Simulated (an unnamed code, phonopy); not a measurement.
# Mg3SiO (hypothetical): energy less the reference against volume, fitted and tested on a withheld row

System: Mg3SiO (hypothetical), 3 Mg, 1 Si and 1 O in the cell, space group Pm-3m. From the study “Grüneisen parameters and expansion of Mg3SiO (hypothetical, Pm-3m)”.

Method: DFT PBEsol, scalar-relativistic, plane waves, PAW (unnamed code). Settings shared by all rows: cutoff 420 eV. Imaginary modes appear at V/V0 = 0.97, 0.985, 1, 1.015, 1.03 and 1.05, so too few stable volumes remain for a free-energy fit. The gap is near zero in part of this series and the runs use smearing, so partly filled states at the band edge can make or hide a soft mode on these k-meshes; denser meshes were not tried. In a metal soft modes also hang on the k-mesh and the smearing, which were not converged here.

The table, with one value held back:

| volume (Å³/atom) | energy less the reference (meV/atom) |
| --- | --- |
| 14.261 | 3.670 |
| 14.482 | 0.887 |
| 14.703 | 0.000 |
| 14.923 | ? |
| 15.144 | 3.308 |
| 15.438 | 8.925 |

What energy less the reference should the row at volume = 14.923 Å³/atom hold? Fit a suitable law to the other rows.

**Law.** Energy against volume follows the Birch–Murnaghan form, which is a polynomial in the Eulerian strain: second order (which fixes B′ at 4), a parabola in t = (V/14.923)^(−2/3) − 1. In symbols, E = c0 + c1 t + c2 t², with energy less the reference in meV/atom.

**Fit.** Least squares on 5 rows gives c0 = 0.84199, c1 = -170.236 and c2 = 8542.03.

| volume (Å³/atom) | t | computed | fit | computed − fit |
| --- | --- | --- | --- | --- |
| 14.261 | 0.030712 | 3.670 | 3.6709 | -0.0009 |
| 14.482 | 0.020199 | 0.887 | 0.8886 | -0.0016 |
| 14.703 | 0.0099506 | 0.000 | -0.0062 | 0.0062 |
| 15.144 | -0.0097526 | 3.308 | 3.3147 | -0.0067 |
| 15.438 | -0.022365 | 8.925 | 8.9220 | 0.0030 |

The slope vanishes at t = 0.009965, so the minimum lies at V = 14.923 × (1 + t)^(−3/2) = 14.7 Å³/atom. There B = V d²E/dV² = (4/9)(1 + t)² (d²E/dt²) / V = 84.4 GPa.

**Prediction.** At volume = 14.923 Å³/atom, t = 0, so the law predicts 0.8420 meV/atom. The computed value is 0.852 meV/atom, 0.0100 above the prediction. The row lies between fitted rows, so this is an interpolation. The miss is 2.3 times the rms residual of the fit, 0.0044.

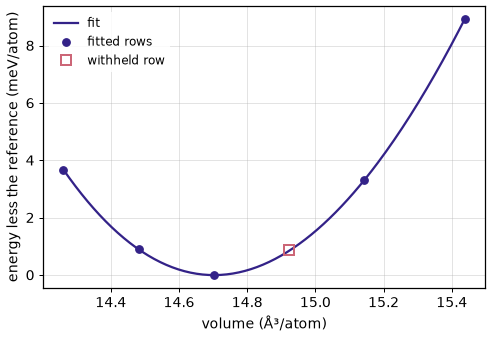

The rows, the fitted law and the withheld row.

Measured cost of this study's runs, whether or not they are used above (unnamed code, PBEsol, Mg3SiO, 5 atoms, cutoff 420 eV), all on 4 threads of Arm Neoverse V1, shared host:

| run | k-mesh | q-mesh | runs | wall time |
| --- | --- | --- | --- | --- |
| SCF | 4×4×4 | – | 1 | 1 s |
| cell relaxation | 6×6×6 | – | 1 | 4.4 s |
| cell relaxation | 8×8×8 | – | 3 | 2.3 to 4 s each |
| DFPT phonons | 8×8×8 | 4×4×4 | 6 | 11 to 12 min each |
| SCF | 8×8×8 | – | 5 | 1.1 to 1.6 s each |

[Hosts, paths, dates, database ids (printed as entryN), source tags and the programs' standing remarks are cut or masked in the printed files.]

[A step with changed settings may run another functional than the one named; its input shows which.]
